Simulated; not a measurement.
# A bilayer of two SnO₂ sheets of the 1H type: two sheets slid over each other

How does the energy of a bilayer of two SnO₂ sheets of the 1H type (6 atoms in the cell) change over two coordinates at once? A grid of runs gives the map.

Computed with an electronic-structure code (DFT PBE+D3(BJ), scalar-relativistic, plane waves, PAW, unless a step's input says otherwise).

3 further runs of the same task are left out: 1 that didn't finish, 2 set aside as unsound or not needed.

### Step 1. The starting structure

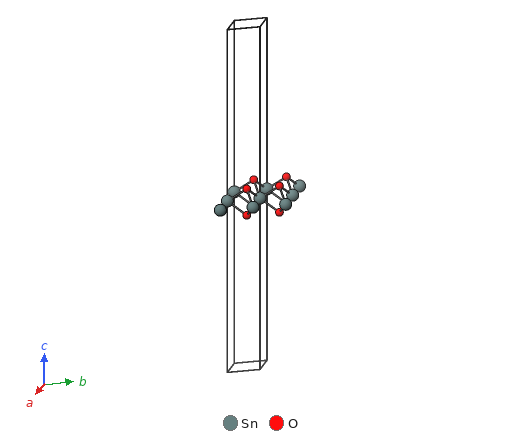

The starting structure, seen slightly off an axis (tin teal, oxygen red). 2×2×1 cells are drawn. Atoms on the faces are drawn again on the opposite ones.

Structure file:

```cif
data_structure
_symmetry_space_group_name_H-M 'P 1'
_symmetry_Int_Tables_number 1
_cell_length_a 3.0899
_cell_length_b 3.0899
_cell_length_c 32.0000
_cell_angle_alpha 90.000
_cell_angle_beta 90.000
_cell_angle_gamma 120.000
_cell_volume 264.59
loop_
_atom_site_label
_atom_site_type_symbol
_atom_site_fract_x
_atom_site_fract_y
_atom_site_fract_z
_atom_site_occupancy
Sn1 Sn 0.00000 0.00000 0.50000 1
O1 O 0.33333 0.66667 0.53845 1
O2 O 0.33333 0.66667 0.46155 1
```

This sheet was relaxed beforehand with the same method; its gap on the mesh is 0.69 eV.

### Step 2. The lower layer alone in the bilayer's cell

A dipole layer in the vacuum cancels the field that periodic copies would set up if the slab's two faces differ.

File input.yaml:

```yaml
crystal:
  lattice:
    - [3.0899079648, 0.0, 0.0]
    - [-1.5449539824, 2.6759387929, 0.0]
    - [0.0, 0.0, 22.4214614144]
  atoms:
    - { symbol: Sn, position: [0.0, 0.0, 0.2555750157] }
    - { symbol: O, position: [0.3333333333, 0.6666666667, 0.3104494653] }
    - { symbol: O, position: [0.3333333333, 0.6666666667, 0.2007005662] }
basis:
  ecutwfc: 420
kpoints:
  mp_grid: { grid: [9, 9, 1] }
hamiltonian:
  xc: pbe
  pseudopotentials: { kind: paw, paw: { folder: soft_1 } }
  dispersion: d3bj
scf:
  occupations: { method: gaussian, width: 0.05 }
output:
  forces: true
  eigenvalues: true
efield:
  axis: 3
  dipole_correction: true
  ramp_width: 0.04
```

On the command line:

```bash
$ dft run input.yaml --threads 1 --pin off --max-ram 3072MiB --backend cpu --events-out ev --progress --plain --runs-dir out
```

The log of the run (excerpt; [...] marks lines left out):

```text
Warning: RAYON_NUM_THREADS=1 ignored (pool sized by the plan → 1); use --threads N
[...]
Pseudopotentials: kind: paw
Pseudopotential: Sn, paw, valence charge 14, recommended cutoff 420 eV (normal), <dir>
Pseudopotential: O, paw, valence charge 6, recommended cutoff 420 eV (normal), <dir>
Functional definition: PBE
[...]
Crystal: 3 atoms, lattice volume = 185.390 Å³
Basis set: ecut = 420 eV, 3615 PW (Γ), exchange–correlation on 48×48×300 points (8 copies of the dense FFT grid, shifted against one another)
Bands: 17, of which v1, the nominal top of the filled ones, is band 13 counted from 1 (12 counted from 0)
Symmetry: 6 space group operations
k-points: 12 of 81 (time reversal used)
[...]
SCF converged after 8 iterations
Free energy (F): -7157.523842 eV
[...]
E sigma→0 (E₀):  -7157.523842 eV
Fermi energy:    -4.615287 eV
Dipole field:    D = -0.000007 V/Å  (p = -0.000008 e·Å, saw-weighted, corrected)
Work function:   Φ+ = 8.1260 eV   Φ− = 8.1258 eV
Levels:          The Fermi level and band energies are counted from a zero that moves with the ramp; work functions are not
[...]
--- Forces (eV/Å), atoms counted from 1 ---
  atom   1  Sn     0.00000000     0.00000000     0.00002858
  atom   2  O      0.00000000    -0.00000000    -0.00005146
  atom   3  O      0.00000000    -0.00000000     0.00000608
[...]
--- Band table (eV; the first three rows and the last of 12) ---
  k-point 0: bands = ["-25.7073", "-25.7073", "-25.6349", "-25.3730", "-25.3730", "-23.4507", "-21.7460", "-10.5716", "-6.3121", "-6.3121", "-5.7606", "-5.7606", "-5.6533", "-4.2699", "0.8037", "3.1561", "3.4380"]
[...]
```

Run time: 2.1 s. Hardware: 1 thread of AMD EPYC 9R45 (Zen 5), shared host; peak memory 0.42 GiB.

This gives gap on the mesh 0.69 eV (a mesh can miss band crossings, so it may be none).

### Step 3. Setting up the map

Atoms count from 1 in the order of the input.

The upper layer of a bilayer is slid over the lower one; relaxed at each slide: nothing; the origin of the map has O6 above O2; the distance between the facing planes is held at 2.90 Å.

- slide of the upper layer along the first cell vector, from O6 above O2: 6 values from 0.000 to 0.833, periodic
- slide of the upper layer along the second cell vector, from O6 above O2: 6 values from 0.000 to 0.833, periodic

Nothing else is relaxed. Points are written as (first, second).

The two vectors of the plane (Å): (3.090, 0.000, 0.000); (-1.545, 2.676, 0.000).

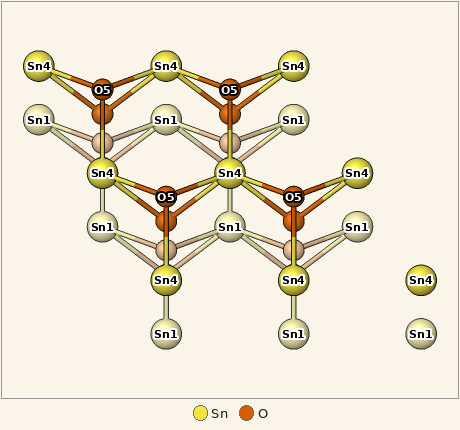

The geometry at (0/6, 0/6) of the map's two axes.

All runs of the grid follow.

### Step 4. Point (0/6, 0/6) of the map's two axes

Edit input.yaml of step 2 so:

```diff
@@ -9,2 +9,5 @@
     - { symbol: O, position: [0.3333333333, 0.6666666667, 0.2007005662] }
+    - { symbol: Sn, position: [0.0, 0.0, 0.4946642797] }
+    - { symbol: O, position: [0.3333333333, 0.6666666667, 0.5495387293] }
+    - { symbol: O, position: [0.3333333333, 0.6666666667, 0.4397898302] }
 basis:
```

On the command line:

```bash
$ dft run input.yaml --threads 1 --pin off --max-ram 3072MiB --backend cpu --events-out ev --progress --plain --runs-dir out
```

The log of the run (excerpt; [...] marks lines left out):

```text
Warning: RAYON_NUM_THREADS=1 ignored (pool sized by the plan → 1); use --threads N
[...]
[... 4 set-up lines as earlier in the session ...]
[...]
Crystal: 6 atoms, lattice volume = 185.390 Å³
[...]
--- Forces (eV/Å), atoms counted from 1 ---
  atom   1  Sn     0.00000000     0.00000000    -0.00513604
  atom   2  O      0.00000000    -0.00000000    -0.06013944
  atom   3  O      0.00000000    -0.00000000     0.00637125
  atom   4  Sn     0.00000000     0.00000000     0.00523641
  atom   5  O      0.00000000    -0.00000000    -0.00637145
  atom   6  O      0.00000000    -0.00000000     0.06004047
[...]
--- Band table (eV; the first three rows and the last of 12) ---
[...]
```

Wall time 2.5 s (1 thread of AMD EPYC 9R45 (Zen 5), shared host); peak memory 0.44 GiB.

Read from this run: gap on the mesh 0.34 eV (a mesh can miss band crossings, so it may be none).

### Step 5. Point (0/6, 2/6) of the map's two axes

Edit input.yaml of step 4 so:

```diff
@@ -9,5 +9,5 @@
     - { symbol: O, position: [0.3333333333, 0.6666666667, 0.2007005662] }
-    - { symbol: Sn, position: [0.0, 0.0, 0.4946642797] }
-    - { symbol: O, position: [0.3333333333, 0.6666666667, 0.5495387293] }
-    - { symbol: O, position: [0.3333333333, 0.6666666667, 0.4397898302] }
+    - { symbol: Sn, position: [0.0, 0.3333333333, 0.4946642797] }
+    - { symbol: O, position: [0.3333333333, 1.0, 0.5495387293] }
+    - { symbol: O, position: [0.3333333333, 1.0, 0.4397898302] }
 basis:
@@ -25,2 +25,6 @@
   eigenvalues: true
+  write_density: true
+  write_potential: true
+  elf: true
+  volumetric_format: npy
 efield:
```

On the command line:

```bash
$ dft run input.yaml --threads 1 --pin off --max-ram 3072MiB --backend cpu --events-out ev --progress --plain --runs-dir out
```

The log of the run (excerpt; [...] marks lines left out):

```text
Warning: RAYON_NUM_THREADS=1 ignored (pool sized by the plan → 1); use --threads N
[...]
[... 4 set-up lines as earlier in the session ...]
[...]
Crystal: 6 atoms, lattice volume = 185.390 Å³
Basis set: ecut = 420 eV, 3615 PW (Γ), exchange–correlation on 48×48×300 points (8 copies of the dense FFT grid, shifted against one another)
Bands: 32, of which v1, the nominal top of the filled ones, is band 26 counted from 1 (25 counted from 0)
[...]
WARN: The output density's exchange-correlation potential varies sharply where the density is thin. Do not read a vacuum level from v_tot or v_xc, or from such a field of the output density. On a cell that repeats whose density bears no net charge and no dipole along the vacuum's axis use [...]
Dipole field:    D = 0.000170 V/Å  (p = 0.000174 e·Å, saw-weighted, corrected)
Work function:   Φ+ = 8.1455 eV   Φ− = 8.1493 eV
Levels:          The Fermi level and band energies are counted from a zero that moves with the ramp; work functions are not
[...]
--- Forces (eV/Å), atoms counted from 1 ---
  atom   1  Sn     0.00369121     0.00073817     0.03731652
  atom   2  O      0.01367463    -0.03203970    -0.01364013
  atom   3  O     -0.00177790     0.00430266     0.00953457
  atom   4  Sn     0.00248358     0.00282604    -0.03685527
  atom   5  O      0.00283571    -0.00368861    -0.00958839
  atom   6  O     -0.02090888     0.02786001     0.01322333
[...]
--- Band table (eV; the first three rows and the last of 41) ---
[...]
```

Run time: 8.2 s. Hardware: 1 thread of AMD EPYC 9R45 (Zen 5), shared host; peak memory 0.54 GiB.

Read from this run: gap on the mesh 0.45 eV (a mesh can miss band crossings, so it may be none).

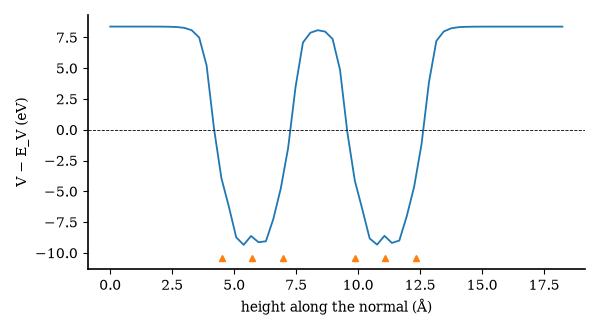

Plane-averaged electrostatic potential energy of an electron across the slab, counted from the valence-band top; triangles mark the atomic planes. The flat parts are the vacuum levels.

The maps below are laid out on this run's own conventional cell (a, b, c = 3.090, 5.352, 22.421 Å).

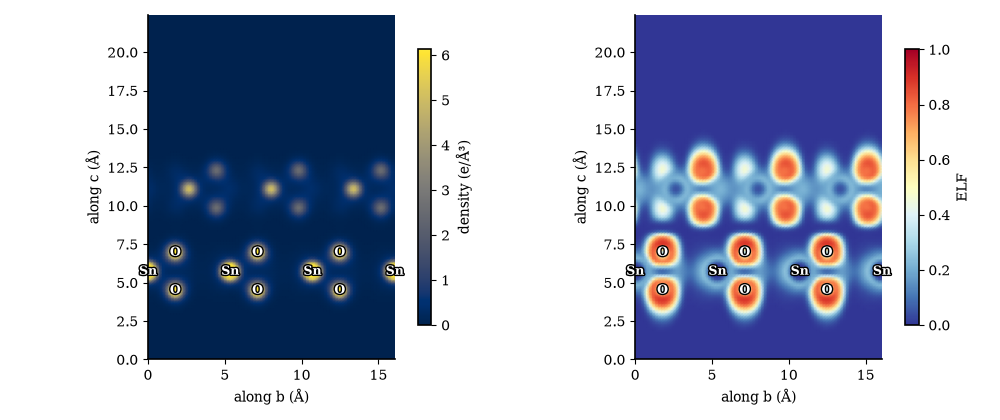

Density (left) and ELF (right) in a lattice plane of the grid's cell (edges 5.35 and 22.42 Å, at 0.000 of the third edge), which holds Sn and O. Only atoms in the plane are labelled; the density scale stops at 6.13 e/Å³. Both are smooth fields of the valence electrons: close to the nuclei they are not physical.

Maxima of ELF outside the ion cores: 0.89 beside O, off the lines to its neighbours, 0.6 Å from O; 0.82 in the shell around O, 0.6 Å from O.

### Step 6. Point (2/6, 4/6) of the map's two axes

Edit input.yaml of step 5 so:

```diff
@@ -9,5 +9,5 @@
     - { symbol: O, position: [0.3333333333, 0.6666666667, 0.2007005662] }
-    - { symbol: Sn, position: [0.0, 0.3333333333, 0.4946642797] }
-    - { symbol: O, position: [0.3333333333, 1.0, 0.5495387293] }
-    - { symbol: O, position: [0.3333333333, 1.0, 0.4397898302] }
+    - { symbol: Sn, position: [0.3333333333, 0.6666666667, 0.4946642797] }
+    - { symbol: O, position: [0.6666666667, 1.3333333333, 0.5495387293] }
+    - { symbol: O, position: [0.6666666667, 1.3333333333, 0.4397898302] }
 basis:
@@ -25,6 +25,2 @@
   eigenvalues: true
-  write_density: true
-  write_potential: true
-  elf: true
-  volumetric_format: npy
 efield:
```

On the command line:

```bash
$ dft run input.yaml --threads 1 --pin off --max-ram 3072MiB --backend cpu --events-out ev --progress --plain --runs-dir out
```

The log of the run (excerpt; [...] marks lines left out):

```text
[...]
SCF converged after 11 iterations
Free energy (F): -14315.187393 eV
[...]
E sigma→0 (E₀):  -14315.187393 eV
Fermi energy:    -1.169586 eV
Dipole field:    D = -0.000778 V/Å  (p = -0.000798 e·Å, saw-weighted, corrected)
Work function:   Φ+ = 8.2005 eV   Φ− = 8.1830 eV
Levels:          The Fermi level and band energies are counted from a zero that moves with the ramp; work functions are not
[...]
--- Forces (eV/Å), atoms counted from 1 ---
  atom   1  Sn     0.00000000     0.00000000     0.05523092
  atom   2  O      0.00000000    -0.00000000     0.00759505
  atom   3  O      0.00000000    -0.00000000     0.01161939
  atom   4  Sn     0.00000000     0.00000000    -0.06002154
  atom   5  O      0.00000000    -0.00000000    -0.01041383
  atom   6  O      0.00000000    -0.00000000    -0.00400281
[...]
--- Band table (eV; the first three rows and the last of 12) ---
[...]
```

Wall time 2.7 s (1 thread of AMD EPYC 9R45 (Zen 5), shared host); peak memory 0.44 GiB.

Read from this run: gap on the mesh 0.55 eV (a mesh can miss band crossings, so it may be none).

### Step 7. Variant: starting moments, spin_polarized true, ecutwfc left out

File input.yaml:

```yaml
crystal:
  lattice:
    - [3.0899079648, 0.0, 0.0]
    - [-1.5449539824, 2.6759387929, 0.0]
    - [0.0, 0.0, 22.4214614144]
  atoms:
    - { symbol: Sn, position: [0.0, 0.0, 0.2555750157], spin: -0.5 }
    - { symbol: O, position: [0.3333333333, 0.6666666667, 0.3104494653], spin: -0.5 }
    - { symbol: O, position: [0.3333333333, 0.6666666667, 0.2007005662], spin: -0.5 }
    - { symbol: Sn, position: [0.3333333333, 0.6666666667, 0.4946642797], spin: -4.0 }
    - { symbol: O, position: [0.6666666667, 1.3333333333, 0.5495387293], spin: 4.0 }
    - { symbol: O, position: [0.6666666667, 1.3333333333, 0.4397898302], spin: -1.0 }
kpoints:
  mp_grid: { grid: [9, 9, 1] }
hamiltonian:
  xc: pbe
  pseudopotentials: { kind: paw, paw: { folder: soft_1 } }
  dispersion: d3bj
scf:
  occupations: { method: gaussian, width: 0.05 }
output:
  forces: true
  eigenvalues: true
efield:
  axis: 3
  dipole_correction: true
  ramp_width: 0.04
magnetization:
  spin_polarized: true
```

On the command line:

```bash
$ dft run input.yaml --threads 1 --pin off --max-ram 3072MiB --backend cpu --events-out ev --progress --plain --runs-dir out
```

The log of the run (excerpt; [...] marks lines left out):

```text
Warning: RAYON_NUM_THREADS=1 ignored (pool sized by the plan → 1); use --threads N
[...]
[... 4 set-up lines as earlier in the session ...]
[...]
Crystal: 6 atoms, lattice volume = 185.390 Å³
Basis set: ecut = 420 eV, 3615 PW (Γ), exchange–correlation on 48×48×300 points (8 copies of the dense FFT grid, shifted against one another)
Bands: 38, of which v1, the nominal top of the filled ones, is band 26 counted from 1 (25 counted from 0)
[...]
WARN: the starting moments were not kept: the SCF closed with an absolute magnetisation of 3.2e-6 μB, where they sum to 10.5 μB in size (6 sites). That is at most 0.1 of that sum. Measured as dr2_m measures the in/out step, that magnetisation stands 1.7e-12 eV from none, at or under the [...]
Dipole field:    D = -0.000623 V/Å  (p = -0.000638 e·Å, saw-weighted, corrected)
Work function:   Φ+ = 8.1987 eV   Φ− = 8.1847 eV
Levels:          The Fermi level and band energies are counted from a zero that moves with the ramp; work functions are not
[...]
--- Forces (eV/Å), atoms counted from 1 ---
  atom   1  Sn     0.00000000     0.00000000     0.05545677
  atom   2  O      0.00000000    -0.00000000     0.00734152
  atom   3  O      0.00000000    -0.00000000     0.01160246
  atom   4  Sn     0.00000000     0.00000000    -0.05984063
  atom   5  O      0.00000000    -0.00000000    -0.01046092
  atom   6  O      0.00000000    -0.00000000    -0.00412299
[...]
--- Band table (eV; the first three rows and the last of 24) ---
[...]
```

Wall time 10 s (1 thread of AMD EPYC 9R45 (Zen 5), shared host); peak memory 0.51 GiB.

| run | ending | energy change | gap (eV) | force (eV/Å) | cycles | time |
| --- | --- | --- | --- | --- | --- | --- |
| step 6 | converged | 0 | 0.55 | 0.06 | 11 | 2.7 s |
| variant | converged | 0.0 meV/atom | 0.55 | 0.06 | 24 | 10 s |

With the changed spin polarisation the energy stays within 0.5 meV/atom: no moment survives, so both runs end on the same non-magnetic state.

(Part 1 of 3 ends here.)
